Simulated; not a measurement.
Run report: SiHCl3, nudged elastic band

The run: nudged elastic band of SiHCl3. Method and program: RKS PBE/def2-SVP.

One setting was made poor on purpose. It belongs to a series of runs on one base structure; here: band between the two ends. Figures and captions count atoms from 1; the log counts them from 0 in places.

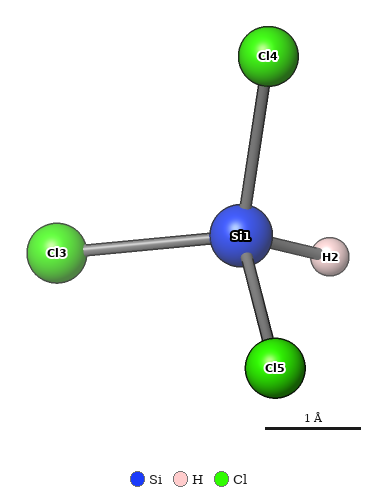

*The structure as given in the input (ball-and-stick view, seen at a tilt; atoms are numbered from 1 in the order of the input).*

Input file
```yaml
crystal:
  periodic: [false, false, false]
  atoms:
    - { symbol: Si, position_ang: [0.165004, 0.0, 0.24445] }
    - { symbol: H, position_ang: [-0.080983, 0.0, 1.71252] }
    - { symbol: Cl, position_ang: [2.194838, 0.0, -0.113882] }
    - { symbol: Cl, position_ang: [-0.679079, 1.682374, -0.595644] }
    - { symbol: Cl, position_ang: [-0.679079, -1.682374, -0.595644] }
basis:
  gaussian: { orbitals: def2-SVP }
hamiltonian:
  xc: pbe
neb:
  order_check: false
  images: 5
  f_tol: 0.05
  max_iterations: 60
  max_displacement: 0.5
  optimiser: fire
  final_atoms:
    - { symbol: Si, position_ang: [-1.00351224, 0.0, 0.11216992] }
    - { symbol: H, position_ang: [1.65582635, 0.0, 2.11365] }
    - { symbol: Cl, position_ang: [2.01089442, 0.0, 0.86398251] }
    - { symbol: Cl, position_ang: [-0.87125377, 1.642373, -1.21900121] }
    - { symbol: Cl, position_ang: [-0.87125377, -1.642373, -1.21900121] }
  initial_path:
    images:
      - { positions_ang: [[0.165004, 0.0, 0.24445], [-0.080983, 0.0, 1.71252], [2.194838, 0.0, -0.113882], [-0.679079, 1.682374, -0.595644], [-0.679079, -1.682374, -0.595644]] }
      - { positions_ang: [[0.11013231, 0.0, 0.16278421], [0.16546364, 0.0, 1.64948577], [2.21767434, 0.0, 0.10894169], [-0.78628464, 1.70094933, -0.63470583], [-0.78628464, -1.70094933, -0.63470583]] }
      - { positions_ang: [[0.05526062, 0.0, 0.08111842], [0.41191028, 0.0, 1.58645154], [2.24051067, 0.0, 0.33176538], [-0.89349029, 1.71952467, -0.67376767], [-0.89349029, -1.71952467, -0.67376767]] }
      - { positions_ang: [[0.00038893, 0.0, -0.00054738], [0.65835692, 0.0, 1.52341732], [2.26334701, 0.0, 0.55458907], [-1.00069593, 1.7381, -0.7128295], [-1.00069593, -1.7381, -0.7128295]] }
      - { positions_ang: [[-0.33424479, 0.0, 0.03702505], [0.99084673, 0.0, 1.72016154], [2.17919615, 0.0, 0.65772021], [-0.95754854, 1.706191, -0.88155341], [-0.95754854, -1.706191, -0.88155341]] }
      - { positions_ang: [[-0.66887852, 0.0, 0.07459749], [1.32333654, 0.0, 1.91690577], [2.09504529, 0.0, 0.76085136], [-0.91440115, 1.674282, -1.05027731], [-0.91440115, -1.674282, -1.05027731]] }
      - { positions_ang: [[-1.00351224, 0.0, 0.11216992], [1.65582635, 0.0, 2.11365], [2.01089442, 0.0, 0.86398251], [-0.87125377, 1.642373, -1.21900121], [-0.87125377, -1.642373, -1.21900121]] }
```

Machine: 1 thread of Intel Xeon @ 2.50GHz (Skylake/Cascade Lake), 32 GiB of memory available, shared host.

Launched with:
```bash
dft run input.yaml --threads 1 --pin off --max-ram 2048MiB --backend cpu --events-out ev --progress --plain --runs-dir out
```

Log
```
Engine: dft, x86_64-unknown-linux-gnu
Functional definition: PBE
  parameter kappa = 0.804
  parameter beta = 0.06672455060314922
  exchange = pbe_x(kappa = kappa, mu = beta*pi^2/3)
  correlation = pbe_c(beta = beta)
839 factors; their error is unknown
mean field evaluation 1: about -45431.5542 eV, gradient 1.4e1 eV
mean field evaluation 2: about -45431.6103 eV, gradient 1.4e1 eV
mean field evaluation 4: about -45432.1068 eV, gradient 4.8e-1 eV
mean field evaluation 8: about -45432.0431 eV, gradient 4.1e-3 eV
mean field -45432.04311949 eV, -1669.5967896963 hartree, gradient 2.4e-5 eV, S^2 0.000000; 0 other end points of the search recorded, 0 dependent functions left out
the calculation of the forces begins
reference -45432.04314507 eV, -1669.5967906364 hartree; 33, 33 occupied and 44, 44 virtual orbitals, 839 factors
839 factors; their error is unknown
mean field evaluation 16: about -45428.2548 eV, gradient 2.5e1 eV
mean field -45429.94395402 eV, -1669.5196467883 hartree, gradient 2.8e-5 eV, S^2 0.000000; 0 other end points of the search recorded, 0 dependent functions left out
[... from here on the field's lines of each further geometry are left out, up to the last ...]
NEB iter   1: max|band force component| = 3.411e0 eV/Å  barrier→ = 3.3603 eV  barrier← = 1.2611 eV  Δτ_max = 0.0535 Å  (181 SCF iters)
NEB iter   2: max|band force component| = 2.731e0 eV/Å  barrier→ = 3.1103 eV  barrier← = 1.0111 eV  Δτ_max = 0.0980 Å  (144 SCF iters)
NEB iter   3: max|band force component| = 1.523e0 eV/Å  barrier→ = 2.8531 eV  barrier← = 0.7540 eV  Δτ_max = 0.0220 Å  (142 SCF iters)
NEB iter   4: max|band force component| = 1.379e0 eV/Å  barrier→ = 2.7847 eV  barrier← = 0.6855 eV  Δτ_max = 0.0421 Å  (143 SCF iters)
NEB iter   5: max|band force component| = 1.085e0 eV/Å  barrier→ = 2.6671 eV  barrier← = 0.5679 eV  Δτ_max = 0.0160 Å  (143 SCF iters)
NEB iter   6: max|band force component| = 9.717e-1 eV/Å  barrier→ = 2.6231 eV  barrier← = 0.5239 eV  Δτ_max = 0.0313 Å  (143 SCF iters)
NEB iter   7: max|band force component| = 7.915e-1 eV/Å  barrier→ = 2.5471 eV  barrier← = 0.4479 eV  Δτ_max = 0.0136 Å  (142 SCF iters)
NEB iter   8: max|band force component| = 7.495e-1 eV/Å  barrier→ = 2.5191 eV  barrier← = 0.4199 eV  Δτ_max = 0.0265 Å  (143 SCF iters)
NEB iter   9: max|band force component| = 6.714e-1 eV/Å  barrier→ = 2.4696 eV  barrier← = 0.3704 eV  Δτ_max = 0.0378 Å  (143 SCF iters)
NEB iter  10: max|band force component| = 5.562e-1 eV/Å  barrier→ = 2.4101 eV  barrier← = 0.3109 eV  Δτ_max = 0.0467 Å  (139 SCF iters)
NEB iter  11: max|band force component| = 6.457e-1 eV/Å  barrier→ = 2.3528 eV  barrier← = 0.2537 eV  CI = image 4  Δτ_max = 0.0098 Å  (139 SCF iters)
NEB iter  12: max|band force component| = 6.497e-1 eV/Å  barrier→ = 2.3618 eV  barrier← = 0.2626 eV  CI = image 4  Δτ_max = 0.0194 Å  (123 SCF iters)
NEB iter  13: max|band force component| = 6.706e-1 eV/Å  barrier→ = 2.3841 eV  barrier← = 0.2849 eV  CI = image 4  Δτ_max = 0.0288 Å  (143 SCF iters)
NEB iter  14: max|band force component| = 6.778e-1 eV/Å  barrier→ = 2.4205 eV  barrier← = 0.3213 eV  CI = image 4  Δτ_max = 0.0381 Å  (141 SCF iters)
NEB iter  15: max|band force component| = 6.112e-1 eV/Å  barrier→ = 2.4631 eV  barrier← = 0.3640 eV  CI = image 4  Δτ_max = 0.0102 Å  (142 SCF iters)
NEB iter  16: max|band force component| = 5.995e-1 eV/Å  barrier→ = 2.4691 eV  barrier← = 0.3699 eV  CI = image 4  Δτ_max = 0.0201 Å  (118 SCF iters)
NEB iter  17: max|band force component| = 5.775e-1 eV/Å  barrier→ = 2.4813 eV  barrier← = 0.3821 eV  CI = image 4  Δτ_max = 0.0292 Å  (129 SCF iters)
NEB iter  18: max|band force component| = 5.544e-1 eV/Å  barrier→ = 2.4997 eV  barrier← = 0.4006 eV  CI = image 4  Δτ_max = 0.0369 Å  (132 SCF iters)
NEB iter  19: max|band force component| = 5.339e-1 eV/Å  barrier→ = 2.5231 eV  barrier← = 0.4239 eV  CI = image 4  Δτ_max = 0.0430 Å  (137 SCF iters)
NEB iter  20: max|band force component| = 4.900e-1 eV/Å  barrier→ = 2.5475 eV  barrier← = 0.4483 eV  CI = image 4  Δτ_max = 0.0089 Å  (136 SCF iters)
NEB iter  21: max|band force component| = 4.048e-1 eV/Å  barrier→ = 2.5456 eV  barrier← = 0.4464 eV  CI = image 4  Δτ_max = 0.0165 Å  (116 SCF iters)
NEB iter  22: max|band force component| = 3.135e-1 eV/Å  barrier→ = 2.5422 eV  barrier← = 0.4430 eV  CI = image 4  Δτ_max = 0.0218 Å  (133 SCF iters)
NEB iter  23: max|band force component| = 2.866e-1 eV/Å  barrier→ = 2.5361 eV  barrier← = 0.4370 eV  CI = image 4  Δτ_max = 0.0243 Å  (135 SCF iters)
NEB iter  24: max|band force component| = 2.629e-1 eV/Å  barrier→ = 2.5260 eV  barrier← = 0.4269 eV  CI = image 4  Δτ_max = 0.0246 Å  (134 SCF iters)
NEB iter  25: max|band force component| = 4.227e-1 eV/Å  barrier→ = 2.5143 eV  barrier← = 0.4151 eV  CI = image 4  Δτ_max = 0.0068 Å  (138 SCF iters)
NEB iter  26: max|band force component| = 4.063e-1 eV/Å  barrier→ = 2.5151 eV  barrier← = 0.4159 eV  CI = image 4  Δτ_max = 0.0131 Å  (117 SCF iters)
NEB iter  27: max|band force component| = 3.659e-1 eV/Å  barrier→ = 2.5173 eV  barrier← = 0.4181 eV  CI = image 4  Δτ_max = 0.0184 Å  (128 SCF iters)
NEB iter  28: max|band force component| = 2.899e-1 eV/Å  barrier→ = 2.5214 eV  barrier← = 0.4222 eV  CI = image 4  Δτ_max = 0.0219 Å  (137 SCF iters)
NEB iter  29: max|band force component| = 2.087e-1 eV/Å  barrier→ = 2.5263 eV  barrier← = 0.4271 eV  CI = image 4  Δτ_max = 0.0228 Å  (135 SCF iters)
NEB iter  30: max|band force component| = 2.056e-1 eV/Å  barrier→ = 2.5290 eV  barrier← = 0.4298 eV  CI = image 4  Δτ_max = 0.0210 Å  (143 SCF iters)
NEB iter  31: max|band force component| = 2.507e-1 eV/Å  barrier→ = 2.5269 eV  barrier← = 0.4277 eV  CI = image 4  Δτ_max = 0.0041 Å  (142 SCF iters)
NEB iter  32: max|band force component| = 2.300e-1 eV/Å  barrier→ = 2.5253 eV  barrier← = 0.4261 eV  CI = image 4  Δτ_max = 0.0080 Å  (107 SCF iters)
NEB iter  33: max|band force component| = 1.888e-1 eV/Å  barrier→ = 2.5227 eV  barrier← = 0.4235 eV  CI = image 4  Δτ_max = 0.0116 Å  (128 SCF iters)
NEB iter  34: max|band force component| = 1.574e-1 eV/Å  barrier→ = 2.5202 eV  barrier← = 0.4210 eV  CI = image 4  Δτ_max = 0.0147 Å  (126 SCF iters)
NEB iter  35: max|band force component| = 1.654e-1 eV/Å  barrier→ = 2.5190 eV  barrier← = 0.4198 eV  CI = image 4  Δτ_max = 0.0025 Å  (131 SCF iters)
NEB iter  36: max|band force component| = 1.559e-1 eV/Å  barrier→ = 2.5192 eV  barrier← = 0.4200 eV  CI = image 4  Δτ_max = 0.0048 Å  (98 SCF iters)
NEB iter  37: max|band force component| = 1.369e-1 eV/Å  barrier→ = 2.5196 eV  barrier← = 0.4204 eV  CI = image 4  Δτ_max = 0.0067 Å  (113 SCF iters)
NEB iter  38: max|band force component| = 1.080e-1 eV/Å  barrier→ = 2.5201 eV  barrier← = 0.4210 eV  CI = image 4  Δτ_max = 0.0081 Å  (123 SCF iters)
NEB iter  39: max|band force component| = 7.742e-2 eV/Å  barrier→ = 2.5206 eV  barrier← = 0.4214 eV  CI = image 4  Δτ_max = 0.0088 Å  (122 SCF iters)
NEB iter  40: max|band force component| = 8.337e-2 eV/Å  barrier→ = 2.5208 eV  barrier← = 0.4216 eV  CI = image 4  Δτ_max = 0.0012 Å  (129 SCF iters)
NEB iter  41: max|band force component| = 7.789e-2 eV/Å  barrier→ = 2.5206 eV  barrier← = 0.4214 eV  CI = image 4  Δτ_max = 0.0024 Å  (96 SCF iters)
NEB iter  42: max|band force component| = 6.682e-2 eV/Å  barrier→ = 2.5203 eV  barrier← = 0.4212 eV  CI = image 4  Δτ_max = 0.0033 Å  (100 SCF iters)
the calculation of the forces begins
reference -45429.87569649 eV, -1669.5171383701 hartree; 33, 33 occupied and 44, 44 virtual orbitals, 839 factors
839 factors; their error is unknown
mean field evaluation 1728: about -45429.5825 eV, gradient 1.2e0 eV
mean field -45429.52311263 eV, -1669.5041811525 hartree, gradient 1.2e-5 eV, S^2 0.000000; 1 other end points of the search recorded, 0 dependent functions left out
the calculation of the forces begins
reference -45429.52313921 eV, -1669.5041821291 hartree; 33, 33 occupied and 44, 44 virtual orbitals, 839 factors
NEB iter  43: max|band force component| = 4.979e-2 eV/Å  barrier→ = 2.5200 eV  barrier← = 0.4208 eV  CI = image 4  Δτ_max = 0.0000 Å  (241 SCF iters)
```

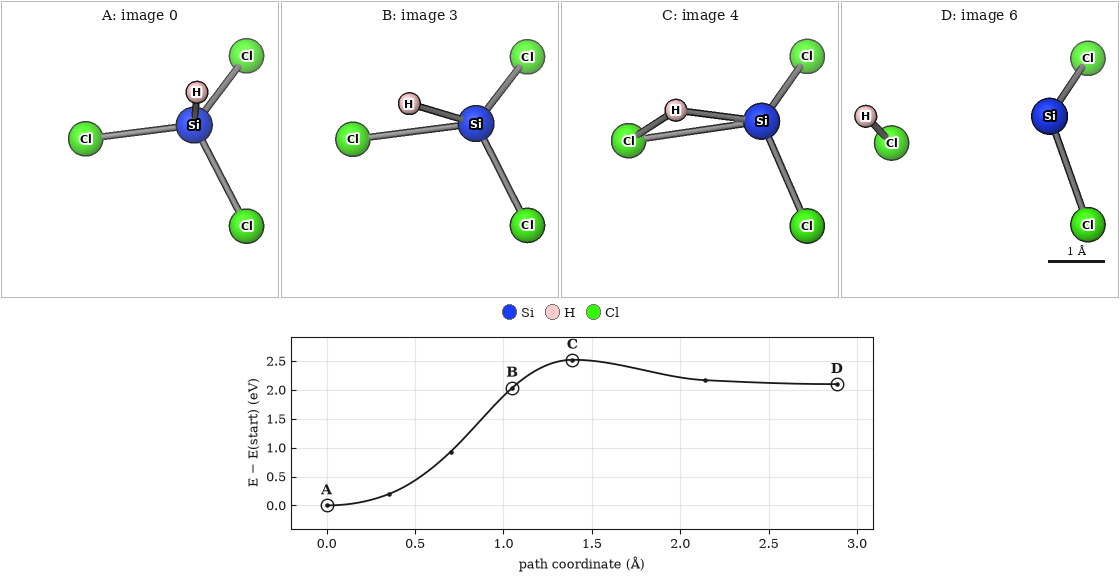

*Images of the last band (counted from 0; ball-and-stick, seen at a tilt) above the energy along the path; the line is a cubic interpolation that uses the forces.*

The highest image is number 4, 2.520 eV above the start and 0.421 eV above the end (the climbing image); the end lies 2.099 eV above the start. The path is 2.89 Å long. The band converged in 43 iterations.

```
Total energy: -45429.52313921 eV, -1669.5041821291 hartree
Atom 0 at    -0.420372     0.000000     0.328165 Å, force     0.031936     0.000000    -0.001101 eV/Å
Atom 1 at     0.767250    -0.000000     1.444830 Å, force    -0.005624     0.000000     0.044291 eV/Å
Atom 2 at     2.132924     0.000000     0.565250 Å, force    -0.026748     0.000000    -0.027896 eV/Å
Atom 3 at    -0.779551     1.675099    -0.843222 Å, force     0.000218     0.009360    -0.007647 eV/Å
Atom 4 at    -0.779551    -1.675099    -0.843222 Å, force     0.000218    -0.009360    -0.007647 eV/Å
Dipole moment:    -0.250845     0.000000     0.149109 e Å
this run last wrote the band of iteration 43 to [file]
```

The last band as extended XYZ (Å, eV, eV/Å)
```
5
Properties=species:S:1:pos:R:3:forces:R:3 image=0 energy=-45432.04312
Si    0.1650    0.0000    0.2445   -0.0009   0.0000   0.0060
H    -0.0810    0.0000    1.7125   -0.0003   0.0000   0.0005
Cl    2.1948    0.0000   -0.1139    0.0016   0.0000  -0.0021
Cl   -0.6791    1.6824   -0.5956   -0.0002   0.0010  -0.0022
Cl   -0.6791   -1.6824   -0.5956   -0.0002  -0.0010  -0.0022
5
Properties=species:S:1:pos:R:3:forces:R:3 image=1 energy=-45431.84697
Si    0.1162    0.0000    0.2283    0.4378   0.0000  -0.0431
H     0.1625    0.0000    1.7082   -0.8824   0.0000   0.1990
Cl    2.1781    0.0000    0.0591    0.1366   0.0000  -0.5951
Cl   -0.7681    1.6372   -0.6719    0.1540  -0.0079   0.2196
Cl   -0.7681   -1.6372   -0.6719    0.1540   0.0079   0.2196
5
Properties=species:S:1:pos:R:3:forces:R:3 image=2 energy=-45431.11301
Si   -0.0106    0.0000    0.2394    1.6549   0.0000  -0.4542
H     0.4228    0.0000    1.6460   -1.8407   0.0000   0.9256
Cl    2.1361    0.0000    0.2132   -0.0074   0.0000  -1.2050
Cl   -0.8138    1.6473   -0.7234    0.0966  -0.1196   0.3668
Cl   -0.8138   -1.6473   -0.7234    0.0966   0.1196   0.3668
5
Properties=species:S:1:pos:R:3:forces:R:3 image=3 energy=-45430.00701
Si   -0.2043    0.0000    0.2935    1.6571   0.0000  -0.5053
H     0.6408    0.0000    1.5388   -1.5023   0.0000   1.0128
Cl    2.1347    0.0000    0.3465   -0.1617   0.0000  -1.0330
Cl   -0.8252    1.6649   -0.7635    0.0034  -0.0622   0.2627
Cl   -0.8252   -1.6649   -0.7635    0.0034   0.0622   0.2627
5
Properties=species:S:1:pos:R:3:forces:R:3 image=4 energy=-45429.52311
Si   -0.4204    0.0000    0.3282    0.0319   0.0000  -0.0011
H     0.7672    0.0000    1.4448   -0.0056   0.0000   0.0443
Cl    2.1329    0.0000    0.5653   -0.0267   0.0000  -0.0279
Cl   -0.7796    1.6751   -0.8432    0.0002   0.0094  -0.0076
Cl   -0.7796   -1.6751   -0.8432    0.0002  -0.0094  -0.0076
5
Properties=species:S:1:pos:R:3:forces:R:3 image=5 energy=-45429.87567
Si   -0.7994    0.0000    0.2506   -0.0995   0.0000  -0.0063
H     1.2048    0.0000    1.6658    0.1152   0.0000   0.0296
Cl    2.2276    0.0000    0.8457    0.0301   0.0000   0.0584
Cl   -0.8561    1.6519   -1.0552   -0.0229  -0.0035  -0.0408
Cl   -0.8561   -1.6519   -1.0552   -0.0229   0.0035  -0.0408
5
Properties=species:S:1:pos:R:3:forces:R:3 image=6 energy=-45429.94395
Si   -1.0035    0.0000    0.1122   -0.0032   0.0000   0.0213
H     1.6558    0.0000    2.1136   -0.0044   0.0000  -0.0035
Cl    2.0109    0.0000    0.8640    0.0027   0.0000  -0.0006
Cl   -0.8713    1.6424   -1.2190    0.0025   0.0101  -0.0086
Cl   -0.8713   -1.6424   -1.2190    0.0025  -0.0101  -0.0086
```

Summary

| quantity | value |
| --- | --- |
| outcome | converged |
| highest image above the start | 2.520 eV |
| highest image above the end | 0.421 eV |
| wall time | 11 min |
| peak memory | 0.17 GiB |

Remarks

A deliberately poor setting: step length. Whether the highest image is a saddle point, and of what order, was not checked.
